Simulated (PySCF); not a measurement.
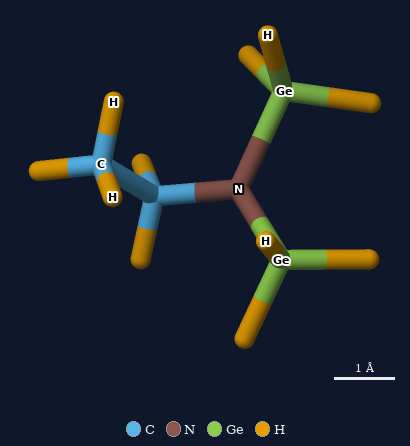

*The input geometry (stick view, seen at a tilt). Sticks mark near contacts.*

Bond lengths as drawn: C–C 1.52 Å, C–H 1.09 to 1.10 Å, C–N 1.45 Å, Ge–H 1.49 to 1.51 Å and Ge–N 1.82 Å.

Run report: C₂H₁₁Ge₂N, NMR shielding calculation

System: C₂H₁₁Ge₂N.
Method: GIAO PBE0/pcSseg-1 NMR shielding, non-relativistic, gas phase (PySCF 2.14.0).

The geometry comes from this level: GFN2-xTB. Figures and captions count atoms from 1; the log counts them from 0 in places.

Input
```
{"job": {"kind": "nmr", "xc": "PBE0", "basis": "pcSseg-1"}, "charge": 0, "multiplicity": 1}
C     -1.804784    -0.217481     0.748982
C     -1.010440     0.161387    -0.494345
N      0.426971     0.153048    -0.287858
Ge     1.258091    -1.469753    -0.225585
Ge     1.152799     1.558470     0.620942
H     -2.872279    -0.194498     0.541937
H     -1.527535    -1.220413     1.075648
H     -1.585306     0.482802     1.555482
H     -1.307487     1.166129    -0.820383
H     -1.247162    -0.541012    -1.303255
H      0.620811    -2.299257    -1.300218
H      1.128020    -2.197048     1.090492
H      2.707374    -1.218253    -0.485328
H      0.990121     1.493212     2.119576
H      2.613192     1.569597     0.307458
H      0.450014     2.782014     0.112528
```

The first line tells a small driver script what to run in PySCF; the rest is the geometry in Å.

Hardware: 1 CPU thread, shared host.

Run as:
```bash
OMP_NUM_THREADS=1 python <driver script> task.json out
```

Output
```
coarse grid: 57504 points
cycle   1  E = -4290.3163081040  dE = -1.029e+00  |g| = 1.239e+00  |ddm| = 3.667e+00
cycle   2  E = -4290.2216289873  dE =  9.468e-02  |g| = 1.340e+00  |ddm| = 1.329e+00
cycle   3  E = -4290.4111286937  dE = -1.895e-01  |g| = 2.713e-01  |ddm| = 9.945e-01
cycle   4  E = -4290.4256480864  dE = -1.452e-02  |g| = 8.802e-02  |ddm| = 2.798e-01
cycle   5  E = -4290.4269897676  dE = -1.342e-03  |g| = 8.588e-03  |ddm| = 8.016e-02
cycle   6  E = -4290.4270042905  dE = -1.452e-05  |g| = 3.153e-03  |ddm| = 1.041e-02
cycle   7  E = -4290.4270066555  dE = -2.365e-06  |g| = 5.643e-04  |ddm| = 2.812e-03
final grid: 118576 points
cycle   8  E = -4290.4270034012  dE = -9.553e-08  |g| = 5.920e-04  |ddm| = 2.180e-03
cycle   9  E = -4290.4270033776  dE =  2.362e-08  |g| = 7.032e-04  |ddm| = 1.052e-03
cycle  10  E = -4290.4270034785  dE = -1.009e-07  |g| = 6.296e-05  |ddm| = 5.546e-04
cycle  11  E = -4290.4270034792  dE = -7.440e-10  |g| = 2.621e-05  |ddm| = 6.572e-05
```

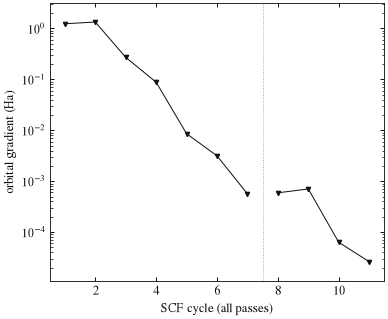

*Convergence of the self-consistent field: orbital gradient against the SCF cycle. The dotted line marks the change from a coarse to the final integration grid.*

The first 7 cycles use a coarse grid, the final grid takes over at cycle 8, and the field converges after 11 cycles in all.

```
converged SCF energy = -4290.4270034792

GIAO shielding tensors (ppm)
atom      isotropic    diamagn.    paramagn.     s11        s22        s33       span
  0 C      166.566     250.272     -83.706    152.871    163.610    183.216     30.345
  1 C      132.605     243.190    -110.586    112.942    116.096    168.776     55.834
  2 N      252.653     333.721     -81.068    234.564    235.455    287.939     53.375
  3 Ge    1454.659    2757.264   -1302.605   1314.554   1368.344   1681.080    366.526
  4 Ge    1454.858    2757.145   -1302.287   1314.360   1368.411   1681.803    367.443
  5 H       30.705      29.460       1.245     26.620     26.956     38.540     11.920
  6 H       30.477      31.446      -0.969     25.696     30.892     34.842      9.146
  7 H       30.475      31.409      -0.935     25.691     30.896     34.837      9.147
  8 H       28.509      31.317      -2.808     23.077     27.657     34.793     11.716
  9 H       28.507      31.330      -2.823     23.068     27.644     34.809     11.741
 10 H       27.398      29.973      -2.575     20.841     22.668     38.686     17.846
 11 H       26.893      29.834      -2.941     19.828     22.548     38.303     18.475
 12 H       27.386      30.029      -2.644     20.042     23.561     38.554     18.512
 13 H       26.899      29.777      -2.878     19.820     22.564     38.315     18.495
 14 H       27.386      29.953      -2.567     20.052     23.557     38.549     18.497
 15 H       27.399      29.900      -2.501     20.833     22.666     38.699     17.865
```

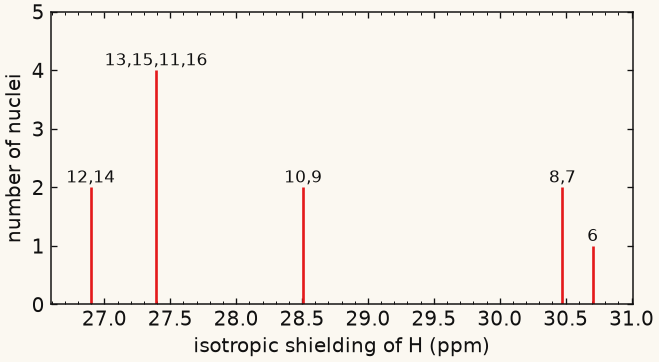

*Isotropic shieldings of the hydrogen nuclei in this fixed geometry, labelled by atom number; shielding grows to the right, so chemical shift grows to the left.*

The least shielded is H12 (26.9 ppm), the most shielded H6 (30.7 ppm).

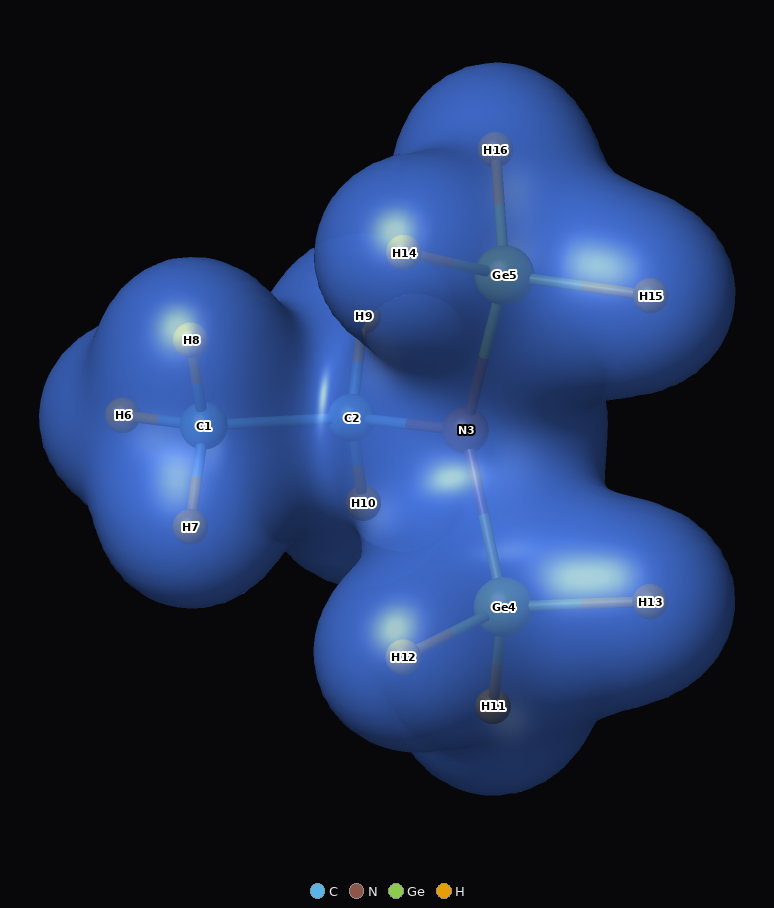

*Isosurface of the electron density at 0.1 e/Å³ (blue), seen at a tilt.*

At this value the surface is in one piece. On the grid the lowest density along these lines, outside the cores, is 1.8 e/Å³ (C–N, 1.45 Å), 1.7 e/Å³ (C–C, 1.52 Å), 0.96 e/Å³ (Ge–N, 1.82 Å) and 1.9 e/Å³ (C–H, 1.09 Å).

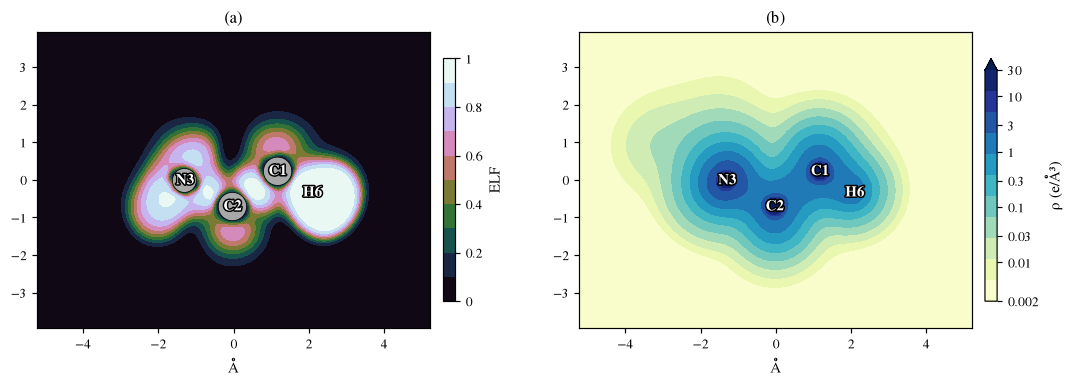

*(a) ELF; (b) total electron density on the plane of atoms C2, C1 and H6. Grey discs, where drawn, cover atomic cores.*

The section cuts through C, N and H sites. C–H (1.09 Å): ρ at the midpoint is about 2 e/Å³; the ELF climbs to about 1 towards the hydrogen, as it does in any bond to H; a covalent bond by its length.

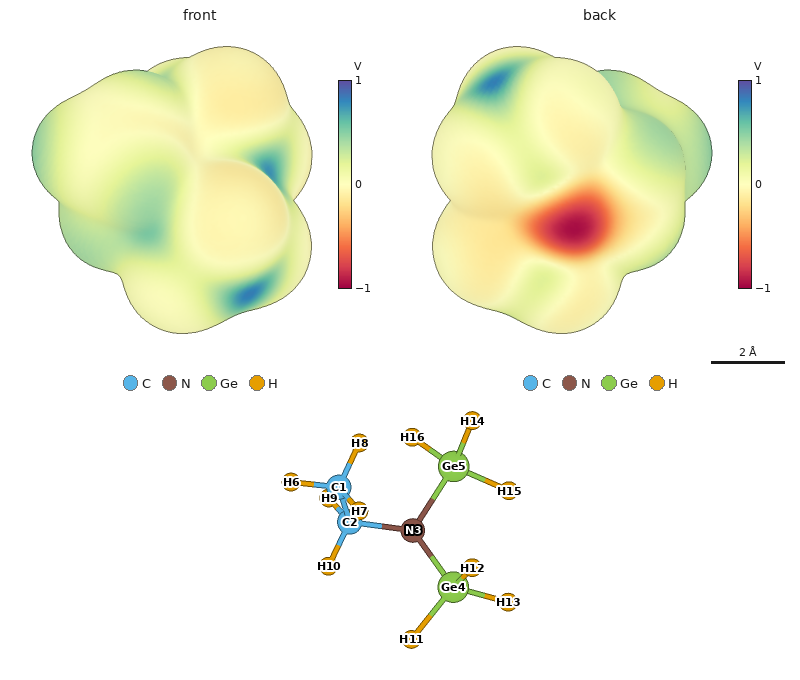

*The electrostatic potential painted on the density surface at 0.001 e/bohr³, seen at a tilt and from behind; red is negative and blue positive. The bare structure is drawn below in the same view.*

Results in brief

- outcome: converged
- total energy: −4290.427003 hartree
- HOMO: −6.57 eV
- LUMO: 0.47 eV
- dipole moment: 0.62 D
- isotropic shielding, C: 132.6 to 166.6 ppm
- isotropic shielding, N: 252.7 ppm
- isotropic shielding, Ge: 1454.7 to 1454.9 ppm
- isotropic shielding, H: 26.9 to 30.7 ppm
- wall time: 41 s
- peak memory: 0.84 GiB

Spin–orbit coupling is left out, which matters for the heavy atoms.

Hardware: one thread of Arm Neoverse V2. The machine was shared with other jobs.
